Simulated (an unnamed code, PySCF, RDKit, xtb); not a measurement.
# [C2H6NaO2]+: from the formula to a structure, part 3 of 3

Given the formula [C2H6NaO2]+ (charge +1) and nothing else, which arrangement of the atoms is the most stable in the gas at 298.15 K, and what are its properties?

xtb, the unnamed code and PySCF; isolated molecules. The steps go on from the part before.

**14. Density, orbitals and dipole (PBE0/def2-TZVPD)**

File input.yaml:

```yaml
crystal:
  periodic: [false, false, false]
  atoms:
    - {symbol: C, position_ang: [0.870413, 2.664326, 0.150840]}
    - {symbol: C, position_ang: [1.481472, 1.490305, -0.520631]}
    - {symbol: Na, position_ang: [-0.091590, -1.220559, -1.844510]}
    - {symbol: O, position_ang: [-0.980104, -3.041114, -2.742474]}
    - {symbol: O, position_ang: [0.852442, 0.537253, -0.982163]}
    - {symbol: H, position_ang: [1.185296, 3.589916, -0.379971]}
    - {symbol: H, position_ang: [1.299586, 2.761327, 1.172631]}
    - {symbol: H, position_ang: [-0.231670, 2.597626, 0.196347]}
    - {symbol: H, position_ang: [2.603076, 1.492729, -0.602890]}
    - {symbol: H, position_ang: [-1.898650, -3.363789, -2.667626]}
    - {symbol: H, position_ang: [-0.541434, -3.707417, -3.305566]}
basis:
  gaussian:
    orbitals: def2-TZVPD
total_charge: 1
hamiltonian:
  xc: {name: PBE0}
output: {forces: true, orbitals: {seedname: orbitals}}
```

The run is started by

```sh
$ dft run input.yaml --threads 2 --pin off --max-ram 4350MiB --events-out events.jsonl --progress --plain --runs-dir runs
```

The log of the run (excerpt; [...] marks lines left out):

```text
Warning: RAYON_NUM_THREADS=2 ignored (pool sized by the plan → 2); use --threads N
Functional definition: PBE0
  name "PBE0"
[...]
1352 factors; their error is unknown
[...]
mean field -10671.10258836 eV, -392.1557869891 hartree, gradient 2.0e-5 eV, S^2 0.000000; 0 other end points of the search recorded, 0 dependent functions left out
[...]
reference -10671.10263430 eV, -392.1557886772 hartree; 22, 22 occupied and 221, 221 virtual orbitals, 1352 factors
[...]
Atom 6 at     1.299586     2.761327     1.172631 Å, force    -0.203504    -0.093976    -0.477167 eV/Å
Atom 7 at    -0.231670     2.597626     0.196347 Å, force     0.556830     0.032779    -0.023240 eV/Å
Atom 8 at     2.603076     1.492729    -0.602890 Å, force    -0.635917    -0.034596     0.029372 eV/Å
Atom 9 at    -1.898650    -3.363789    -2.667626 Å, force     0.606171     0.247075    -0.027515 eV/Å
Atom 10 at    -0.541434    -3.707417    -3.305566 Å, force    -0.259118     0.466065     0.379481 eV/Å
Dipole moment:    -0.260437    -0.669018    -0.335108 e Å
```

It took 6.3 s on 2 threads of Arm Neoverse V2, shared host.

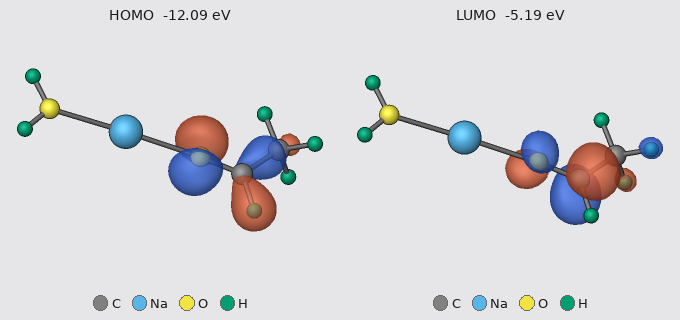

Frontier orbitals of this run, surfaces at ±0.2 Å^-3/2.

**15. Frequencies after a tight-binding relaxation (GFN2-xTB)**

File start.xyz:

```xyz
11
c094a
C      0.870413     2.664326     0.150840
C      1.481472     1.490305    -0.520631
Na    -0.091590    -1.220559    -1.844510
O     -0.980104    -3.041114    -2.742474
O      0.852442     0.537253    -0.982163
H      1.185296     3.589916    -0.379971
H      1.299586     2.761327     1.172631
H     -0.231670     2.597626     0.196347
H      2.603076     1.492729    -0.602890
H     -1.898650    -3.363789    -2.667626
H     -0.541434    -3.707417    -3.305566
```

The run is started by

```sh
$ xtb start.xyz --gfn 2 --ohess tight --chrg 1
```

The log of the run (excerpt; [...] marks lines left out):

```text
[...]
         ::                     SUMMARY                     ::
         :::::::::::::::::::::::::::::::::::::::::::::::::::::
         :: total energy             -15.332090823026 Eh    ::
         :: gradient norm              0.000074069664 Eh/a0 ::
         :: HOMO-LUMO gap              3.882662248869 eV    ::
         ::.................................................::
         :: SCC energy               -15.488940996963 Eh    ::
         :: -> isotropic ES            0.172030572919 Eh    ::
         :: -> anisotropic ES         -0.004304243894 Eh    ::
         :: -> anisotropic XC          0.005019875861 Eh    ::
         :: -> dispersion             -0.002946517075 Eh    ::
         :: repulsion energy           0.156850173937 Eh    ::
         :: add. restraining           0.000000000000 Eh    ::
         :: total charge               1.000000000000 e     ::
         :::::::::::::::::::::::::::::::::::::::::::::::::::::
[...]
          | TOTAL ENERGY              -15.332090823026 Eh   |
          | TOTAL ENTHALPY            -15.244462862799 Eh   |
          | TOTAL FREE ENERGY         -15.289837568900 Eh   |
          | GRADIENT NORM               0.000074121637 Eh/α |
[...]
```

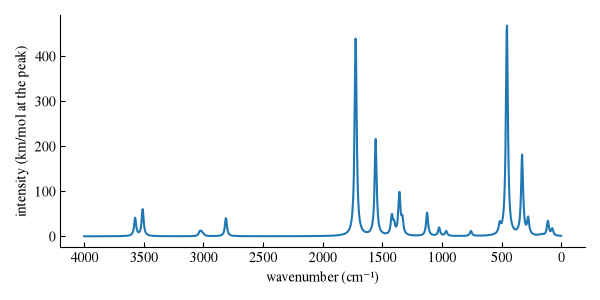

Harmonic infrared spectrum, unscaled, lines broadened by 10 cm⁻¹.

**16. Electronic excitations (TD-CAM-B3LYP/def2-SVPD)**

An in-house driver calls PySCF's response routines at TD-CAM-B3LYP/def2-SVPD; it has no typed input.

The log of the run:

```text
coarse grid: 9688 points
cycle   1  E = -391.8740572032  dE =  4.112e-01  |g| = 9.213e-01  |ddm| = 3.669e+00
cycle   2  E = -391.6398963183  dE =  2.342e-01  |g| = 1.471e+00  |ddm| = 1.898e+00
cycle   3  E = -392.0382856113  dE = -3.984e-01  |g| = 1.277e-01  |ddm| = 1.110e+00
cycle   4  E = -392.0408073455  dE = -2.522e-03  |g| = 6.307e-02  |ddm| = 1.411e-01
cycle   5  E = -392.0415127446  dE = -7.054e-04  |g| = 8.637e-03  |ddm| = 5.576e-02
cycle   6  E = -392.0415282717  dE = -1.553e-05  |g| = 3.236e-03  |ddm| = 1.260e-02
cycle   7  E = -392.0415307828  dE = -2.511e-06  |g| = 7.871e-04  |ddm| = 4.883e-03
final grid: 88384 points
cycle   8  E = -392.1056401074  dE = -3.532e-05  |g| = 4.209e-03  |ddm| = 4.236e-02
cycle   9  E = -392.1056368887  dE =  3.219e-06  |g| = 5.996e-03  |ddm| = 8.124e-03
cycle  10  E = -392.1056435093  dE = -6.621e-06  |g| = 5.454e-04  |ddm| = 4.357e-03
cycle  11  E = -392.1056435642  dE = -5.495e-08  |g| = 2.095e-04  |ddm| = 7.094e-04
cycle  12  E = -392.1056435742  dE = -9.910e-09  |g| = 4.328e-05  |ddm| = 2.548e-04
cycle  13  E = -392.1056435746  dE = -4.594e-10  |g| = 2.086e-05  |ddm| = 5.341e-05
converged SCF energy = -392.1056435746

Static polarisability (au): isotropic 39.525, principal 31.648 38.188 48.738

Singlet excitations
state   eV       nm        f      main configurations
  1   4.5138    274.7   0.00003   H->L 0.99
  2   6.9838    177.5   0.01254   H->L+1 0.80, H->L+2 0.16
  3   8.1822    151.5   0.00298   H-3->L 0.96
  4   8.2206    150.8   0.05082   H-2->L+1 0.51, H-1->L+1 0.36
  5   8.3608    148.3   0.15420   H->L+3 0.54, H->L+2 0.12, H-1->L 0.09
  6   8.4540    146.7   0.11391   H->L+2 0.28, H-1->L 0.28, H-2->L 0.20
  7   8.6416    143.5   0.00387   H->L+4 0.84
  8   8.7211    142.2   0.07702   H->L+3 0.29, H->L+2 0.23, H-1->L 0.17

Triplet excitations (Tamm-Dancoff, eV): 3.9619 6.0082 6.8721
```

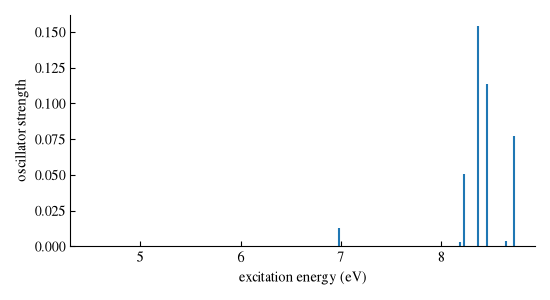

Vertical excitations as sticks.

The roots found:

| excited state | energy (eV) | strength |
| --- | --- | --- |
| 1 | 4.514 | 0.0000 |
| 2 | 6.984 | 0.0125 |
| 3 | 8.182 | 0.0030 |
| 4 | 8.221 | 0.0508 |
| 5 | 8.361 | 0.1542 |
| 6 | 8.454 | 0.1139 |
| 7 | 8.642 | 0.0039 |
| 8 | 8.721 | 0.0770 |

**17. NMR shieldings (GIAO PBE0/pcSseg-1)**

An in-house driver calls PySCF's response routines at GIAO PBE0/pcSseg-1; it has no typed input.

The log of the run:

```text
coarse grid: 9688 points
cycle   1  E = -391.8193312435  dE =  4.391e-01  |g| = 9.459e-01  |ddm| = 2.530e+00
cycle   2  E = -391.4111290770  dE =  4.082e-01  |g| = 1.737e+00  |ddm| = 1.502e+00
cycle   3  E = -391.9718739668  dE = -5.607e-01  |g| = 2.385e-01  |ddm| = 1.183e+00
cycle   4  E = -391.9823005692  dE = -1.043e-02  |g| = 6.624e-02  |ddm| = 1.646e-01
cycle   5  E = -391.9829919635  dE = -6.914e-04  |g| = 1.253e-02  |ddm| = 3.338e-02
cycle   6  E = -391.9830221383  dE = -3.017e-05  |g| = 4.121e-03  |ddm| = 9.415e-03
cycle   7  E = -391.9830256268  dE = -3.488e-06  |g| = 7.705e-04  |ddm| = 2.705e-03
final grid: 88384 points
cycle   8  E = -392.0346639372  dE = -2.202e-05  |g| = 1.334e-02  |ddm| = 1.748e-02
cycle   9  E = -392.0345841767  dE =  7.976e-05  |g| = 2.463e-02  |ddm| = 2.032e-02
cycle  10  E = -392.0346945355  dE = -1.104e-04  |g| = 2.037e-03  |ddm| = 1.416e-02
cycle  11  E = -392.0346952439  dE = -7.084e-07  |g| = 3.871e-04  |ddm| = 1.175e-03
cycle  12  E = -392.0346952676  dE = -2.366e-08  |g| = 1.061e-04  |ddm| = 2.167e-04
cycle  13  E = -392.0346952693  dE = -1.747e-09  |g| = 2.344e-05  |ddm| = 6.676e-05
cycle  14  E = -392.0346952694  dE = -1.261e-10  |g| = 5.201e-06  |ddm| = 1.708e-05
converged SCF energy = -392.0346952694

GIAO shielding tensors (ppm)
atom      isotropic    diamagn.    paramagn.     s11        s22        s33       span
  0 C      146.514     252.134    -105.620    111.197    142.270    186.075     74.878
  1 C      -46.273     248.057    -294.330   -152.950    -86.698    100.831    253.781
  2 Na     582.305     628.439     -46.134    559.939    564.689    622.288     62.349
  3 O      341.773     385.779     -44.006    306.016    326.453    392.849     86.833
  4 O     -249.984     404.033    -654.017   -773.090   -344.140    367.277   1140.367
  5 H       27.951      24.569       3.382     25.569     26.462     31.822      6.253
  6 H       27.953      27.349       0.604     25.575     26.460     31.824      6.249
  7 H       28.554      30.208      -1.654     25.482     27.528     32.652      7.170
  8 H       21.272      26.847      -5.575     19.642     20.002     24.173      4.531
  9 H       28.684      26.508       2.177     20.539     22.740     42.775     22.236
 10 H       28.691      25.779       2.912     20.545     22.701     42.828     22.283
```

Isotropic shieldings (absolute, not shifts):

| atoms | shielding (ppm) |
| --- | --- |
| C1 | 146.5 |
| C2 | -46.3 |
| Na3 | 582.3 |
| O4 | 341.8 |
| O5 | -250.0 |
| H6 | 27.95 |
| H7 | 27.95 |
| H8 | 28.55 |
| H9 | 21.27 |
| H10 | 28.68 |
| H11 | 28.69 |

**18. One electron fewer at the same geometry (PBE0/def2-TZVPD)**

input.yaml: that of step 14 with these lines changed.

```diff
@@ -15,7 +15,5 @@
 basis:
-  gaussian:
-    orbitals: def2-TZVPD
-total_charge: 1
-hamiltonian:
-  xc: {name: PBE0}
-output: {forces: true, orbitals: {seedname: orbitals}}
+  gaussian: {orbitals: def2-TZVPD}
+total_charge: 2
+magnetization: {spin_polarized: true, initial_magnetization: 1}
+hamiltonian: {xc: {name: PBE0}}
```

The run is started by

```sh
$ dft run input.yaml --threads 2 --pin off --max-ram 4350MiB --events-out events.jsonl --progress --plain --runs-dir runs
```

The log of the run (excerpt; [...] marks lines left out):

```text
Warning: RAYON_NUM_THREADS=2 ignored (pool sized by the plan → 2); use --threads N
[... 2 set-up lines as earlier in the session ...]
[...]
1352 factors; their error is unknown
[...]
mean field -10656.54966769 eV, -391.6209770188 hartree, gradient 1.3e-5 eV, S^2 0.756743; 1 other end points of the search recorded, 0 dependent functions left out
reference -10656.54970936 eV, -391.6209785503 hartree; 22, 21 occupied and 221, 222 virtual orbitals, 1352 factors
Total energy: -10656.54970936 eV, -391.6209785503 hartree
```

Wall time 20 s (2 threads of Arm Neoverse V2, shared host); peak memory 0.77 GiB.

Difference from the parent: 14.55 eV.

**19. One electron more at the same geometry (PBE0/def2-TZVPD)**

input.yaml: that of step 18 with these lines changed.

```diff
@@ -16,4 +16,4 @@
   gaussian: {orbitals: def2-TZVPD}
-total_charge: 2
 magnetization: {spin_polarized: true, initial_magnetization: 1}
 hamiltonian: {xc: {name: PBE0}}
+scf: {lower_state_search: off}
```

The run is started by

```sh
$ dft run input.yaml --threads 2 --pin off --max-ram 4350MiB --events-out events.jsonl --progress --plain --runs-dir runs
```

The log of the run (excerpt; [...] marks lines left out):

```text
Warning: RAYON_NUM_THREADS=2 ignored (pool sized by the plan → 2); use --threads N
[... 2 set-up lines as earlier in the session ...]
[...]
1352 factors; their error is unknown
[...]
mean field -10674.63480868 eV, -392.2855936916 hartree, gradient 4.9e-6 eV, S^2 0.751763; 0 other end points of the search recorded, 0 dependent functions left out
reference -10674.63487496 eV, -392.2855961275 hartree; 23, 22 occupied and 220, 221 virtual orbitals, 1352 factors
Total energy: -10674.63487496 eV, -392.2855961275 hartree
Checks for a lower state left out: stability, starts, cluster_reference, orbital_swaps, neighbouring_geometries, increment
```

Wall time 7.2 s (2 threads of Arm Neoverse V2, shared host); peak memory 0.71 GiB.

Parent less the species with the added electron: 3.53 eV.

**20. The triplet at the same geometry (PBE0/def2-TZVPD)**

File input.yaml:

```yaml
crystal:
  periodic: [false, false, false]
  atoms:
    - symbol: C
      position_ang: [0.870413, 2.664326, 0.150840]
    - symbol: C
      position_ang: [1.481472, 1.490305, -0.520631]
    - symbol: Na
      position_ang: [-0.091590, -1.220559, -1.844510]
    - symbol: O
      position_ang: [-0.980104, -3.041114, -2.742474]
    - symbol: O
      position_ang: [0.852442, 0.537253, -0.982163]
    - symbol: H
      position_ang: [1.185296, 3.589916, -0.379971]
    - symbol: H
      position_ang: [1.299586, 2.761327, 1.172631]
    - symbol: H
      position_ang: [-0.231670, 2.597626, 0.196347]
    - symbol: H
      position_ang: [2.603076, 1.492729, -0.602890]
    - symbol: H
      position_ang: [-1.898650, -3.363789, -2.667626]
    - symbol: H
      position_ang: [-0.541434, -3.707417, -3.305566]
basis:
  gaussian:
    orbitals: def2-TZVPD
total_charge: 1
magnetization:
  spin_polarized: true
  initial_magnetization: 2
hamiltonian:
  xc: {name: PBE0}
```

The run is started by

```sh
$ dft run input.yaml --threads 2 --pin off --max-ram 4350MiB --events-out events.jsonl --progress --plain --runs-dir runs
```

The log of the run (excerpt; [...] marks lines left out):

```text
Warning: RAYON_NUM_THREADS=2 ignored (pool sized by the plan → 2); use --threads N
[... 2 set-up lines as earlier in the session ...]
[...]
1352 factors; their error is unknown
[...]
mean field -10667.24246593 eV, -392.0139301062 hartree, gradient 5.8e-6 eV, S^2 2.007139; 0 other end points of the search recorded, 0 dependent functions left out
reference -10667.24251277 eV, -392.0139318276 hartree; 23, 21 occupied and 220, 222 virtual orbitals, 1352 factors
Total energy: -10667.24251277 eV, -392.0139318276 hartree
```

Wall time 8.7 s (2 threads of Arm Neoverse V2, shared host); peak memory 0.76 GiB.

It lies 3.86 eV above the singlet.

**21. Summary of results**

The summary covers parts 1 to 3.

| quantity | value |
| --- | --- |
| lowest structure found | [CH3][CH][O][Na][OH2] ‡, singlet, C1 |
| next finalist | [CH3][CH]1[OH][Na][OH]1 ‡, singlet, 12.1 kcal/mol higher in G |
| share at equilibrium, among the finalists | 100.0 % |
| funnel | 52 starts, 34 minima at GFN2-xTB, 16 screening runs, 2 rescued, 6 relaxed, 3 ranked |
| harmonic wavenumbers, lowest and highest (PBE-D3(BJ)/def2-SVP) | 25 and 3776 cm⁻¹ |
| rotational constants, same geometry | 1.068, 0.03404, 0.0332 cm⁻¹ |
| HOMO energy (PBE0/def2-TZVPD) | -12.09 eV |
| LUMO energy (PBE0/def2-TZVPD) | -5.19 eV |
| HOMO–LUMO gap (PBE0/def2-TZVPD) | 6.90 eV |
| lowest excitation (TD-CAM-B3LYP/def2-SVPD) | 4.51 eV (f = 0.000) |
| strongest of the states computed, same level | 8.36 eV (f = 0.154) |
| lowest triplet excitation, same level, Tamm-Dancoff | 3.96 eV |
| vertical ionisation energy | 14.55 eV |
| vertical recombination energy (electron added) | 3.53 eV |
| vertical triplet less singlet | +3.86 eV |

In words: `[CH3][CH][O][Na][OH2]` ‡ comes out lowest. Among the finalists first place is clear (12.1 kcal/mol); structures outside the list aren't covered. PBE-D3(BJ)/def2-SVP, HF/def2-SVP and MP2/def2-SVP already put its bonding pattern lowest among the structures in one piece. The search is not exhaustive (a finite list of starts, one conformer a finalist), so a lower isomer can't be ruled out. Patterns outside the rules of the enumeration were met only by chance. Bonds to the alkali or alkaline-earth atom are largely ionic, and its place along soft bends is ill-defined.

‡ marks the bonded skeleton alone, with all bonds drawn single: no Lewis structure was assigned that passes a check against the bond lengths.
